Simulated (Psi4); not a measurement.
GeH$_{2}$: single-point calculation

- system: GeH$_{2}$
- method: B3LYP/def2-SVP, RKS (Psi4 1.11)

The geometry comes from this level: PBE0-D4/def2-TZVP.

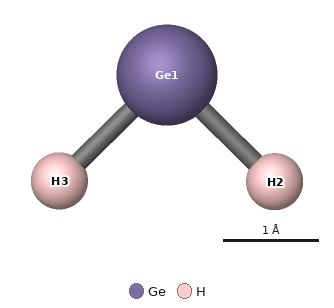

Fig. 1: The structure as given in the input (ball-and-stick view, seen on its broad side; atoms are numbered from 1 in the order of the input). Sticks mark near contacts. Bond lengths as drawn: Ge–H 1.59 Å.

**Summary**

| quantity | value |
| --- | --- |
| outcome | converged |
| total energy | −2078.325682 hartree |
| basis functions | 42 |
| HOMO | −6.72 eV |
| LUMO | −3.32 eV |
| dipole moment | 0.12 D |
| hardware | 1 thread of Intel Xeon @ 2.50GHz (Skylake/Cascade Lake), 192 GiB of memory available, shared host |
| wall time | 2.6 s |
| peak memory | 0.21 GiB |

**Remarks**

These settings are looser than, or depart from, a standard set-up, so the numbers are not reference values for this system.

**Input file (job.inp)**
```
memory 1.6 GB

molecule {
  0 1
  Ge    -1.07733286     0.76552805    -0.49832078
  H      1.47965556     1.40520035     0.96187060
  H     -0.40232269    -2.17072840    -0.46354982
  units bohr
  symmetry c1
}

set basis def2-SVP
set reference rks
set puream true
set scf_type pk
set dft_radial_points 15
set dft_spherical_points 26

e_tot, wfn = energy("b3lyp", return_wfn=True)
```

Launch command:
```bash
psi4 -n 1 job.inp job.out
```

**Log**
```
Psi4 1.11 release

   => Loading Basis Set <=

    Name: DEF2-SVP
    Role: ORBITAL
    Keyword: BASIS

         ---------------------------------------------------------
                                   SCF
                              RKS Reference
                        1 Threads,   1525 MiB Core
         ---------------------------------------------------------

  ==> Geometry <==

    Molecular point group: c1
    Full point group: Cs

    Geometry (in Bohr), charge = 0, multiplicity = 1:

       Center              X                  Y                   Z               Mass
    ------------   -----------------  -----------------  -----------------  -----------------
         GE          -0.047164262105     0.030629797081     0.000000000000    73.921177761000
         H            2.896696640718     0.673445697987    -0.000000000000     1.007825032230
         H            0.562671495145    -2.920056570294    -0.000000000000     1.007825032230

  Running in c1 symmetry.

  Rotational constants: A =      6.83497  B =      6.50645  C =      3.33333 [cm^-1]
  Rotational constants: A = 204907.26388  B = 195058.57060  C =  99930.83047 [MHz]
  Nuclear repulsion =   21.473702033599352

  Charge       = 0
  Multiplicity = 1
  Electrons    = 34
  Nalpha       = 17
  Nbeta        = 17

  ==> Algorithm <==

  SCF Algorithm Type is PK.
  DIIS enabled.
  MOM disabled.
  Fractional occupation disabled.
  Guess Type is SAD.
  Energy threshold   = 1.00e-06
  Density threshold  = 1.00e-06
  Integral threshold = 1.00e-12

  ==> Primary Basis <==

  Basis Set: DEF2-SVP
    Blend: DEF2-SVP
    Number of shells: 18
    Number of basis functions: 42
    Number of Cartesian functions: 45
    Spherical Harmonics?: true
    Max angular momentum: 2

  ==> DFT Potential <==

   => LibXC <=

    Version 7.1.2

   => Composite Functional: B3LYP <=

    B3LYP Hyb-GGA Exchange-Correlation Functional

    Deriv               =              1
    GGA                 =           TRUE
    Meta                =          FALSE

    Exchange Hybrid     =           TRUE
    MP2 Hybrid          =          FALSE

   => Exchange Functionals <=

    0.0800   Slater exchange
    0.7200         Becke 88

   => Exact (HF) Exchange <=

    0.2000               HF

   => Correlation Functionals <=

    0.1900   Vosko, Wilk & Nusair (VWN5_RPA)
    0.8100   Lee, Yang & Parr

   => LibXC Density Thresholds  <==

    XC_HYB_GGA_XC_B3LYP:  1.00E-15

   => Molecular Quadrature <=

    Radial Scheme          =       TREUTLER
    Pruning Scheme         =           NONE
    Nuclear Scheme         =       TREUTLER

    Blocking Scheme        =         OCTREE
    BS radius alpha        =              1
    Pruning alpha          =              1
    Radial Points          =             15
    Spherical Points       =             26
    Total Points           =           1124
    Total Blocks           =             21
    Max Points             =            112
    Max Functions          =             42
    Weights Tolerance      =       1.00E-15

  ==> Integral Setup <==

  Using in-core PK algorithm.
   Calculation information:
      Number of atoms:                   3
      Number of AO shells:              18
      Number of primitives:             40
      Number of atomic orbitals:        45
      Number of basis functions:        42

      Integral cutoff                 1.00e-12
      Number of threads:                 1

  Performing in-core PK
  Using 816312 doubles for integral storage.
  We computed 14706 shell quartets total.
  Whereas there are 14706 unique shell quartets.

  ==> DiskJK: Disk-Based J/K Matrices <==

    J tasked:                  Yes
    K tasked:                  Yes
    wK tasked:                  No
    Memory [MiB]:             1143
    Schwarz Cutoff:          1E-12

  Cached 100.0% of DFT collocation blocks in 0.001 [GiB].

  Minimum eigenvalue in the overlap matrix is 2.4030358649E-02.
  Reciprocal condition number of the overlap matrix is 6.7760495246E-03.
    Using symmetric orthogonalization.

  ==> Pre-Iterations <==

  SCF Guess: Superposition of Atomic Densities via on-the-fly atomic UHF (no occupation information).

   -------------------------
    Irrep   Nso     Nmo
   -------------------------
     A         42      42
   -------------------------
    Total      42      42
   -------------------------

  ==> Iterations <==

                        Total Energy        Delta E     RMS |[F,P]|

   @RKS iter SAD: -2074.80453769894257   -2.07480e+03   0.00000e+00
   @RKS iter   1: -2077.04886342481996   -2.24433e+00   5.52708e-02 DIIS/ADIIS
   @RKS iter   2: -2075.33462200132499    1.71424e+00   1.02592e-01 ADIIS
   @RKS iter   3: -2078.28268810829468   -2.94807e+00   1.09221e-02 DIIS/ADIIS
   @RKS iter   4: -2078.32469854936380   -4.20104e-02   1.06295e-03 DIIS/ADIIS
   @RKS iter   5: -2078.32564966665768   -9.51117e-04   2.07068e-04 DIIS/ADIIS
   @RKS iter   6: -2078.32568194977875   -3.22831e-05   3.33934e-06 DIIS
   @RKS iter   7: -2078.32568196258626   -1.28075e-08   1.34194e-06 DIIS
   @RKS iter   8: -2078.32568196359489   -1.00863e-09   8.14317e-08 DIIS
  Energy and wave function converged.

  ==> Post-Iterations <==

   Electrons on quadrature grid:
      Ntotal   =   33.9056434044 ; deviation = -9.436e-02

    Orbital Energies [Eh]
    ---------------------

    Doubly Occupied:

       1A   -399.309446     2A    -49.625036     3A    -44.214267
       4A    -44.210928     5A    -44.210157     6A     -6.204742
       7A     -4.413876     8A     -4.402090     9A     -4.399103
      10A     -1.227680    11A     -1.224411    12A     -1.221915
      13A     -1.214543    14A     -1.212107    15A     -0.518923
      16A     -0.313331    17A     -0.246949

    Virtual:

      18A     -0.121849    19A      0.035966    20A      0.068494
      21A      0.158867    22A      0.298315    23A      0.312625
      24A      0.337986    25A      0.368241    26A      0.374135
      27A      0.378993    28A      0.464161    29A      0.507273
      30A      0.628684    31A      0.805458    32A      1.464446
      33A      1.516757    34A      1.584663    35A      1.667955
      36A      1.841685    37A      1.926783    38A      2.339720
      39A      2.345514    40A      2.385299    41A      2.452228
      42A      2.600889

    Final Occupation by Irrep:
              A
    DOCC [    17 ]
    NA   [    17 ]
    NB   [    17 ]

  @RKS Final Energy: -2078.32568196359489

   => Energetics <=

    Nuclear Repulsion Energy =             21.4737020335993520
    One-Electron Energy =               -2937.9526098155511136
    Two-Electron Energy =                 902.7172127271654745
    DFT Exchange-Correlation Energy =     -64.5639869088085590
    Empirical Dispersion Energy =           0.0000000000000000
    VV10 Nonlocal Energy =                  0.0000000000000000
    Total Energy =                      -2078.3256819635948887

Computation Completed

Properties will be evaluated at   0.000000,   0.000000,   0.000000 [a0]

Properties computed using the SCF density matrix

 Multipole Moments:

 ------------------------------------------------------------------------------------
     Multipole            Electronic (a.u.)      Nuclear  (a.u.)        Total (a.u.)
 ------------------------------------------------------------------------------------

 L = 1.  Multiply by 2.5417464519 to convert [e a0] to [Debye]
 Dipole X            :         -1.9911364            1.9501117           -0.0410246
 Dipole Y            :          1.2930080           -1.2664574            0.0265506
 Dipole Z            :          0.0000000           -0.0000000            0.0000000
 Magnitude           :                                                    0.0488667

 ------------------------------------------------------------------------------------

	total time  =          1 seconds =       0.02 minutes

    Psi4 run time: 0:00:01.18
```

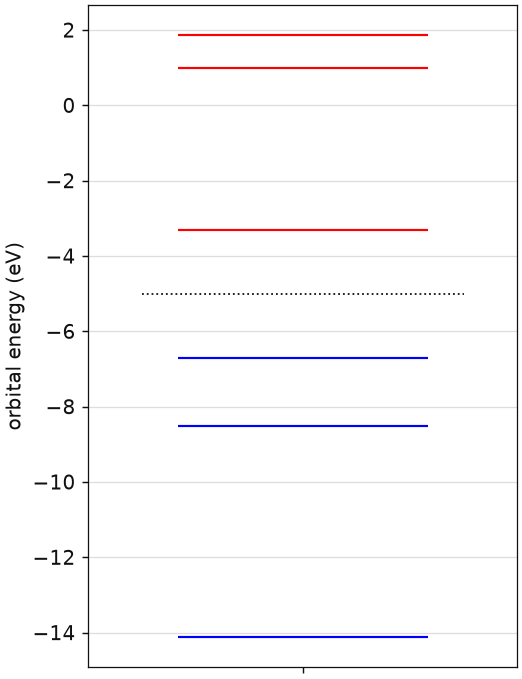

Fig. 2: Orbital energies near the frontier; the dotted line parts filled from empty levels, and levels within 0.02 eV of each other stand side by side. Highest filled −6.72 eV, lowest empty −3.32 eV, 3.40 eV apart.
